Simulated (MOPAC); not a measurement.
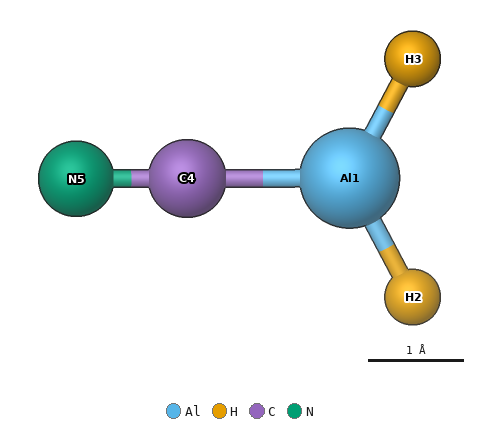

Figure 1. The input geometry (ball-and-stick view, seen on its broad side; atoms are numbered from 1 in the order of the input). Sticks mark near contacts. Bond lengths as drawn: Al–C 1.71 Å, Al–H 1.43 Å and C–N 1.17 Å.

Property calculation of CH$_{2}$AlN

The run: property calculation of CH$_{2}$AlN (AlH2(CN)). Method and program: AM1, closed shell (MOPAC 23.2.5).

The geometry was optimised with AM1.

Output
```
MOPAC v23.2.5
AM1 CALCULATION RESULTS

 *  AM1        - The AM1 Hamiltonian to be used
 *
 *
 *
 *                 CHARGE ON SYSTEM = 0
 *
 *
 *
 *  1SCF       - DO 1 SCF AND THEN STOP
 *  THREADS=1  - MULTI-THREADING NOT USED
 *  AUX        - OUTPUT AUXILIARY INFORMATION
 *  DENSITY    - FINAL DENSITY MATRIX TO BE PRINTED
 *  BONDS      - FINAL BOND-ORDER MATRIX TO BE PRINTED
 *  MULLIK     - THE MULLIKEN ANALYSIS TO BE PERFORMED
AM1 MULLIK 1SCF CHARGE=0 DENSITY BONDS AUX(PRECISION=6) THREADS=1
 AM1 properties
 [H][Al]([H])[C]#N
   ATOM   CHEMICAL          X               Y               Z
  NUMBER   SYMBOL      (ANGSTROMS)     (ANGSTROMS)     (ANGSTROMS)

     1      Al          0.29713500  *   0.51688600  *   0.00683400  *
     2       H          1.72219000  *   0.46128800  *   0.05372400  *
     3       H         -0.46536000  *   1.72255500  *  -0.02456600  *
     4       C         -0.55613600  *  -0.96437600  *  -0.01305700  *
     5       N         -1.13887800  *  -1.97674100  *  -0.02657300  *

          CARTESIAN COORDINATES

    NO.       ATOM           X           Y           Z

     1        Al          0.2971      0.5169      0.0068
     2         H          1.7222      0.4613      0.0537
     3         H         -0.4654      1.7226     -0.0246
     4         C         -0.5561     -0.9644     -0.0131
     5         N         -1.1389     -1.9767     -0.0266

           Empirical Formula: C H2 N Al  =     5 atoms

      MOLECULAR POINT GROUP   :   C2v

      RHF CALCULATION, NO. OF DOUBLY OCCUPIED LEVELS = 7

 -------------------------------------------------------------------------------
 AM1 MULLIK 1SCF CHARGE=0 DENSITY BONDS AUX(PRECISION=6) THREADS=1
 AM1 properties
 [H][Al]([H])[C]#N

     1SCF WAS SPECIFIED, SO BFGS WAS NOT USED
     SCF FIELD WAS ACHIEVED

                              AM1 CALCULATION

          FINAL HEAT OF FORMATION =         21.57003 KCAL/MOL =      90.24901 KJ/MOL

          COSMO AREA              =         98.58 SQUARE ANGSTROMS
          COSMO VOLUME            =         83.68 CUBIC ANGSTROMS

          IONIZATION POTENTIAL    =         11.462592 EV
          HOMO LUMO ENERGIES (EV) =        -11.463 -1.463
          NO. OF FILLED LEVELS    =          7
          MOLECULAR WEIGHT        =         55.0150         POINT GROUP:  C2v

          MOLECULAR DIMENSIONS (Angstroms)

            Atom       Atom       Distance
            N     5    H     3     3.76011
            H     3    H     2     2.37939
            H     2    C     4     0.00005

          SCF CALCULATIONS        =          1

          WALL-CLOCK TIME         =      0.008 SECONDS
          COMPUTATION TIME        =      0.006 SECONDS

   ATOM   CHEMICAL          X               Y               Z
  NUMBER   SYMBOL      (ANGSTROMS)     (ANGSTROMS)     (ANGSTROMS)

     1      Al          0.29713500  *   0.51688600  *   0.00683400  *
     2       H          1.72219000  *   0.46128800  *   0.05372400  *
     3       H         -0.46536000  *   1.72255500  *  -0.02456600  *
     4       C         -0.55613600  *  -0.96437600  *  -0.01305700  *
     5       N         -1.13887800  *  -1.97674100  *  -0.02657300  *

                             CARTESIAN COORDINATES

   1   Al        0.297135000     0.516886000     0.006834000
   2    H        1.722190000     0.461288000     0.053724000
   3    H       -0.465360000     1.722555000    -0.024566000
   4    C       -0.556136000    -0.964376000    -0.013057000
   5    N       -1.138878000    -1.976741000    -0.026573000

           Empirical Formula: C H2 N Al  =     5 atoms

      MOLECULAR POINT GROUP   :   C2v

                  EIGENVALUES
 -36.36667 -20.37689 -14.73027 -13.85974 -13.49781 -12.54867 -11.46259  -1.46290
   1.18717   1.55143   2.13115   2.31596   3.06532   6.36466

              NET ATOMIC CHARGES AND DIPOLE CONTRIBUTIONS

  ATOM NO.   TYPE          CHARGE      No. of ELECS.   s-Pop       p-Pop
    1         Al           0.553911        2.4461     0.99428     1.45181
    2          H          -0.095070        1.0951     1.09507
    3          H          -0.095074        1.0951     1.09507
    4          C          -0.315957        4.3160     1.37381     2.94214
    5          N          -0.047810        5.0478     1.81834     3.22947
 DIPOLE           X         Y         Z       TOTAL
 POINT-CHG.     1.322     2.295     0.031     2.649
 HYBRID        -0.274    -0.475    -0.006     0.549
 SUM            1.048     1.820     0.024     2.100

                     DENSITY MATRIX IS

               S Al  1   PX Al  1   PY Al  1   PZ Al  1    S  H  2    S  H  3
 ------------------------------------------------------------------------------
  S Al    1   0.994281
 PX Al    1   0.073690   0.743301
 PY Al    1   0.127911  -0.074580   0.657430
 PZ Al    1   0.001724   0.023053  -0.005705   0.051077
  S  H    2   0.605400   0.770241  -0.032473   0.025353   1.095070
  S  H    3   0.605398  -0.414220   0.650467  -0.017038  -0.115779   1.095074
  S  C    4   0.353235  -0.292401  -0.507560  -0.006823  -0.049334  -0.049334
 PX  C    4   0.167656  -0.012820  -0.261349  -0.006216  -0.007547  -0.040897
 PY  C    4   0.291132  -0.261432  -0.316178  -0.005649  -0.051695  -0.032477
 PZ  C    4   0.003899  -0.006208  -0.005633   0.220361   0.000036  -0.001158
  S  N    5   0.019477  -0.014087  -0.024457  -0.000328   0.005274   0.005288
 PX  N    5  -0.042088   0.038614   0.044138  -0.006230  -0.067132   0.102705
 PY  N    5  -0.073134   0.044226   0.089758   0.002179   0.079840  -0.017974
 PZ  N    5  -0.000976  -0.006249   0.002143   0.222092  -0.002630   0.003448

               S  C  4   PX  C  4   PY  C  4   PZ  C  4    S  N  5   PX  N  5
 ------------------------------------------------------------------------------
  S  C    4   1.373813
 PX  C    4   0.087730   0.958030
 PY  C    4   0.152421   0.050895   1.017097
 PZ  C    4   0.002034  -0.000571   0.001390   0.967016
  S  N    5   0.213436  -0.186302  -0.323651  -0.004322   1.818337
 PX  N    5   0.278134   0.567219  -0.730162  -0.009334  -0.189339   1.098179
 PY  N    5   0.483292  -0.730119  -0.280848  -0.017005  -0.328926   0.043317
 PZ  N    5   0.006442  -0.009338  -0.017011   0.974610  -0.004392   0.003536

              PY  N  5   PZ  N  5
 ------------------------------
 PY  N    5   1.148517
 PZ  N    5   0.000513   0.982778

          ATOMIC ORBITAL ELECTRON POPULATIONS

     Atom    s        px        py        pz
    1 Al   0.99428   0.74330   0.65743   0.05108
    2  H   1.09507
    3  H   1.09507
    4  C   1.37381   0.95803   1.01710   0.96702
    5  N   1.81834   1.09818   1.14852   0.98278

          BONDING CONTRIBUTION OF EACH M.O.

  1.3750  1.1763  1.4105  2.0227  2.0967  1.5404  2.0172 -0.2843 -2.1191 -1.9782
 -1.8124 -1.6457 -1.8302 -1.9689

            (VALENCIES)   BOND ORDERS

     1 Al     (2.860)     2  H 0.961     3  H 0.961     4  C 0.866     5  N 0.071

     2  H     (0.991)     1 Al 0.961     3  H 0.013     5  N 0.011

     3  H     (0.991)     1 Al 0.961     2  H 0.013     5  N 0.011

     4  C     (3.790)     5  N 2.913     1 Al 0.866

     5  N     (3.006)     4  C 2.913     1 Al 0.071     2  H 0.011     3  H 0.011

           MULLIKEN POPULATION ANALYSIS

        MULLIKEN POPULATIONS AND CHARGES

      NO.  ATOM   POPULATION      CHARGE
        1   Al     2.161243      0.838757
        2    H     1.135687     -0.135687
        3    H     1.135693     -0.135693
        4    C     4.459840     -0.459840
        5    N     5.107537     -0.107537

 *                    *
 * JOB ENDED NORMALLY *
 *                    *

 TOTAL JOB TIME:             0.01 SECONDS

 == MOPAC DONE ==
```

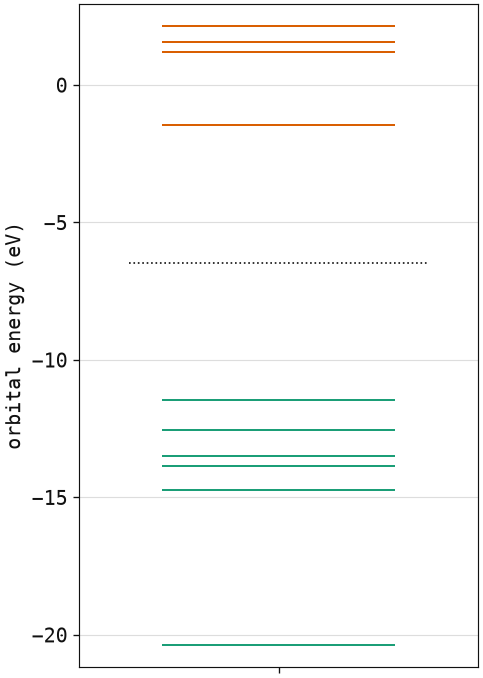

Figure 2. Orbital energies near the frontier; the dotted line parts filled from empty levels, and levels within 0.02 eV of each other stand side by side. Highest filled −11.46 eV, lowest empty −1.46 eV, 10.00 eV apart.

This output came from the following input.

Input (run.mop)
```
AM1 MULLIK 1SCF CHARGE=0 DENSITY BONDS AUX(PRECISION=6) THREADS=1
AM1 properties
[H][Al]([H])[C]#N
Al     0.297135 +1     0.516886 +1     0.006834 +1
H      1.722190 +1     0.461288 +1     0.053724 +1
H     -0.465360 +1     1.722555 +1    -0.024566 +1
C     -0.556136 +1    -0.964376 +1    -0.013057 +1
N     -1.138878 +1    -1.976741 +1    -0.026573 +1
```

Launched with:
```bash
mopac run.mop
```

Results in brief

| quantity | value |
| --- | --- |
| outcome | converged |
| heat of formation | 21.57 kcal/mol |
| basis functions | 14 |
| HOMO | −11.46 eV |
| LUMO | −1.46 eV |
| dipole moment | 2.10 D |
| hardware | 1 thread of Intel Xeon (Sapphire Rapids), 128 GiB of memory available, shared host |
| peak memory | 0.07 GiB |

Notes

MOPAC's energies along a path are heats of formation.
